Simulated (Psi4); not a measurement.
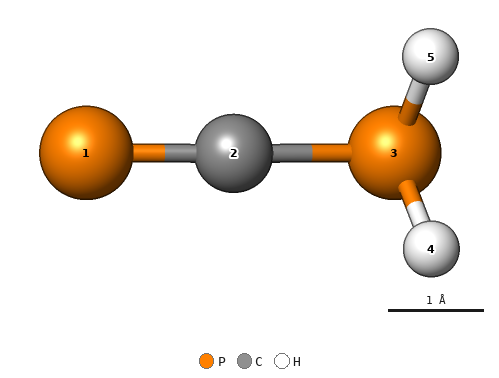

*The structure (ball-and-stick view, seen at a tilt; atoms are numbered from 1 in the order of the input).*

Bond lengths as drawn: C–P 1.56 to 1.75 Å and H–P 1.40 Å.

# CH2P2: single-point calculation

- system: CH2P2, SMILES P#CP
- method: B3LYP/cc-pVTZ, RKS (Psi4 1.11)

The geometry comes from this level: GFN2-xTB.

**Log**
```
Psi4 1.11 release

   => Loading Basis Set <=

    Name: CC-PVTZ
    Role: ORBITAL
    Keyword: BASIS

         ---------------------------------------------------------
                                   SCF
                              RKS Reference
                        1 Threads,   1525 MiB Core
         ---------------------------------------------------------

  ==> Geometry <==

    Molecular point group: c1
    Full point group: C1

    Geometry (in Angstrom), charge = 0, multiplicity = 1:

       Center              X                  Y                   Z               Mass
    ------------   -----------------  -----------------  -----------------  -----------------
         P            0.050551034238    -1.187668153900     1.196267540808    30.973761998420
         C            0.055421034238    -0.124788153900     0.052307540808    12.000000000000
         P           -0.110368965762     1.176521846100    -1.104602459192    30.973761998420
         H           -0.079038965762     0.363651846100    -2.245112459192     1.007825032230
         H            1.257551034238     1.464741846100    -1.194872459192     1.007825032230

  Running in c1 symmetry.

  Rotational constants: A =      4.41362  B =      0.09484  C =      0.09468 [cm^-1]
  Rotational constants: A = 132317.10046  B =   2843.32683  C =   2838.29453 [MHz]
  Nuclear repulsion =  112.277776165079032

  Charge       = 0
  Multiplicity = 1
  Electrons    = 38
  Nalpha       = 19
  Nbeta        = 19

  ==> Algorithm <==

  SCF Algorithm Type is PK.
  DIIS enabled.
  MOM disabled.
  Fractional occupation disabled.
  Guess Type is SAD.
  Energy threshold   = 1.00e-06
  Density threshold  = 1.00e-06
  Integral threshold = 1.00e-12

  ==> Primary Basis <==

  Basis Set: CC-PVTZ
    Blend: CC-PVTZ
    Number of shells: 46
    Number of basis functions: 126
    Number of Cartesian functions: 143
    Spherical Harmonics?: true
    Max angular momentum: 3

  ==> DFT Potential <==

   => LibXC <=

    Version 7.1.2

   => Composite Functional: B3LYP <=

    B3LYP Hyb-GGA Exchange-Correlation Functional

    Deriv               =              1
    GGA                 =           TRUE
    Meta                =          FALSE

    Exchange Hybrid     =           TRUE
    MP2 Hybrid          =          FALSE

   => Exchange Functionals <=

    0.0800   Slater exchange
    0.7200         Becke 88

   => Exact (HF) Exchange <=

    0.2000               HF

   => Correlation Functionals <=

    0.1900   Vosko, Wilk & Nusair (VWN5_RPA)
    0.8100   Lee, Yang & Parr

   => LibXC Density Thresholds  <==

    XC_HYB_GGA_XC_B3LYP:  1.00E-15

   => Molecular Quadrature <=

    Radial Scheme          =       TREUTLER
    Pruning Scheme         =           NONE
    Nuclear Scheme         =       TREUTLER

    Blocking Scheme        =         OCTREE
    BS radius alpha        =              1
    Pruning alpha          =              1
    Radial Points          =             50
    Spherical Points       =            194
    Total Points           =          46621
    Total Blocks           =            424
    Max Points             =            255
    Max Functions          =            126
    Weights Tolerance      =       1.00E-15

  ==> Integral Setup <==

  Using in-core PK algorithm.
   Calculation information:
      Number of atoms:                   5
      Number of AO shells:              46
      Number of primitives:            162
      Number of atomic orbitals:       143
      Number of basis functions:       126

      Integral cutoff                 1.00e-12
      Number of threads:                 1

  Performing in-core PK
  Using 64024002 doubles for integral storage.
  We computed 578607 shell quartets total.
  Whereas there are 584821 unique shell quartets.

  ==> DiskJK: Disk-Based J/K Matrices <==

    J tasked:                  Yes
    K tasked:                  Yes
    wK tasked:                  No
    Memory [MiB]:             1029
    Schwarz Cutoff:          1E-12

  Cached 50.0% of DFT collocation blocks in 0.077 [GiB].

  Minimum eigenvalue in the overlap matrix is 9.0998934240E-04.
  Reciprocal condition number of the overlap matrix is 1.6675800938E-04.
    Using symmetric orthogonalization.

  ==> Pre-Iterations <==

  SCF Guess: Superposition of Atomic Densities via on-the-fly atomic UHF (no occupation information).

   -------------------------
    Irrep   Nso     Nmo
   -------------------------
     A        126     126
   -------------------------
    Total     126     126
   -------------------------

  ==> Iterations <==

                        Total Energy        Delta E     RMS |[F,P]|

   @RKS iter SAD:  -721.65882057808426   -7.21659e+02   0.00000e+00
   @RKS iter   1:  -721.66692726895906   -8.10669e-03   6.68334e-03 DIIS/ADIIS
   @RKS iter   2:  -720.30112294631056    1.36580e+00   1.14797e-02 DIIS/ADIIS
   @RKS iter   3:  -721.97377349583371   -1.67265e+00   2.33435e-03 DIIS/ADIIS
   @RKS iter   4:  -722.02190467993921   -4.81312e-02   9.67133e-04 DIIS/ADIIS
   @RKS iter   5:  -722.03044656842246   -8.54189e-03   2.69470e-04 DIIS/ADIIS
   @RKS iter   6:  -722.03122363704642   -7.77069e-04   6.15697e-05 DIIS
   @RKS iter   7:  -722.03126378034960   -4.01433e-05   1.85373e-05 DIIS
   @RKS iter   8:  -722.03126657840926   -2.79806e-06   5.55359e-06 DIIS
   @RKS iter   9:  -722.03126683187963   -2.53470e-07   1.99264e-06 DIIS
   @RKS iter  10:  -722.03126687027930   -3.83997e-08   3.91637e-07 DIIS
  Energy and wave function converged.

  ==> Post-Iterations <==

   Electrons on quadrature grid:
      Ntotal   =   37.9999679266 ; deviation = -3.207e-05

    Orbital Energies [Eh]
    ---------------------

    Doubly Occupied:

       1A    -77.110516     2A    -77.089618     3A    -10.212466
       4A     -6.575404     5A     -6.555344     6A     -4.737671
       7A     -4.736915     8A     -4.733179     9A     -4.717339
      10A     -4.716127    11A     -4.713582    12A     -0.742449
      13A     -0.653116    14A     -0.472561    15A     -0.414583
      16A     -0.359812    17A     -0.325037    18A     -0.280812
      19A     -0.254234

    Virtual:

      20A     -0.070719    21A     -0.059278    22A      0.016762
      23A      0.031206    24A      0.042167    25A      0.096260
      26A      0.177241    27A      0.206552    28A      0.225552
      29A      0.238487    30A      0.248010    31A      0.250753
      32A      0.271124    33A      0.288835    34A      0.294442
      35A      0.310372    36A      0.328140    37A      0.363833
      38A      0.369560    39A      0.386500    40A      0.387798
      41A      0.391647    42A      0.460826    43A      0.545289
      44A      0.568962    45A      0.585534    46A      0.587612
      47A      0.632049    48A      0.694942    49A      0.727637
      50A      0.733663    51A      0.819983    52A      0.895289
      53A      0.896615    54A      0.912943    55A      0.963873
      56A      1.037088    57A      1.071179    58A      1.115048
      59A      1.163433    60A      1.234040    61A      1.260941
      62A      1.261337    63A      1.307254    64A      1.329835
      65A      1.345612    66A      1.345795    67A      1.352104
      68A      1.370616    69A      1.378519    70A      1.400607
      71A      1.444823    72A      1.478128    73A      1.527630
      74A      1.554243    75A      1.620418    76A      1.690806
      77A      1.694945    78A      1.703875    79A      1.704949
      80A      1.726738    81A      1.816383    82A      1.860817
      83A      1.861135    84A      1.916865    85A      1.982271
      86A      2.141144    87A      2.200812    88A      2.300945
      89A      2.313044    90A      2.336548    91A      2.388601
      92A      2.396849    93A      2.595346    94A      2.652880
      95A      2.698710    96A      2.744897    97A      2.761183
      98A      2.951255    99A      2.965412   100A      3.034358
     101A      3.038603   102A      3.149173   103A      3.160276
     104A      3.187729   105A      3.320215   106A      3.323086
     107A      3.436768   108A      3.481544   109A      3.484817
     110A      3.513347   111A      3.584029   112A      3.628136
     113A      3.733456   114A      3.784056   115A      3.787994
     116A      3.834923   117A      3.936767   118A      4.090063
     119A      4.107897   120A      4.186153   121A      4.210176
     122A      4.285184   123A      4.519181   124A      4.740994
     125A      5.780925   126A      7.715132

    Final Occupation by Irrep:
              A
    DOCC [    19 ]
    NA   [    19 ]
    NB   [    19 ]

  @RKS Final Energy:  -722.03126687027930

   => Energetics <=

    Nuclear Repulsion Energy =            112.2777761650790325
    One-Electron Energy =               -1219.5956639386420193
    Two-Electron Energy =                 427.6889821790849737
    DFT Exchange-Correlation Energy =     -42.4023612758013115
    Empirical Dispersion Energy =           0.0000000000000000
    VV10 Nonlocal Energy =                  0.0000000000000000
    Total Energy =                       -722.0312668702792962

Computation Completed

Properties will be evaluated at   0.000000,   0.000000,   0.000000 [a0]

Properties computed using the SCF density matrix

 Multipole Moments:

 ------------------------------------------------------------------------------------
     Multipole            Electronic (a.u.)      Nuclear  (a.u.)        Total (a.u.)
 ------------------------------------------------------------------------------------

 L = 1.  Multiply by 2.5417464519 to convert [e a0] to [Debye]
 Dipole X            :         -1.0127768            1.1598559            0.1470790
 Dipole Y            :         -1.6365640            1.7243187            0.0877547
 Dipole Z            :          3.0333683           -3.3092193           -0.2758510
 Magnitude           :                                                    0.3246951

 ------------------------------------------------------------------------------------

	total time  =         14 seconds =       0.23 minutes

    Psi4 run time: 0:00:14.52
```

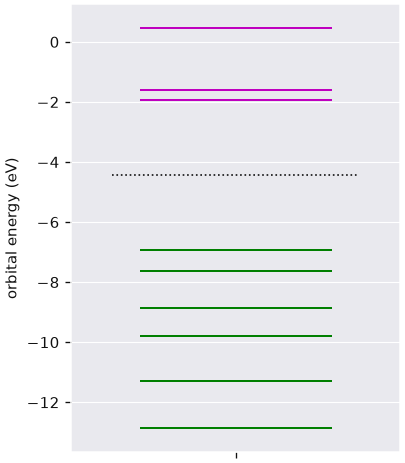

*Orbital energies near the frontier; the dotted line parts filled from empty levels, and levels within 0.02 eV of each other stand side by side.*

Highest filled −6.92 eV, lowest empty −1.92 eV, 5.00 eV apart.

This output came from the following input.

**The input (input.inp)**
```
memory 1600 MB

molecule molecule1 {
  P     -0.184270    -1.526160     1.855470
  C     -0.179400    -0.463280     0.711510
  P     -0.345190     0.838030    -0.445400
  H     -0.313860     0.025160    -1.585910
  H      1.022730     1.126250    -0.535670
  units angstrom
  symmetry c1
}

set basis cc-pVTZ
set puream true
set scf_type pk
set dft_radial_points 50
set dft_spherical_points 194

E = energy('b3lyp')
```

Command:
```bash
psi4 -n 1 input.inp input.out
```

**Results in brief**

```csv
quantity,value
outcome,converged
total energy,−722.031267 hartree
basis functions,126
HOMO,−6.92 eV
LUMO,−1.92 eV
dipole moment,0.83 D
hardware,"1 thread of AMD EPYC (Zen 3), 24 GiB of memory available, shared host"
wall time,16 s
peak memory,0.94 GiB
```
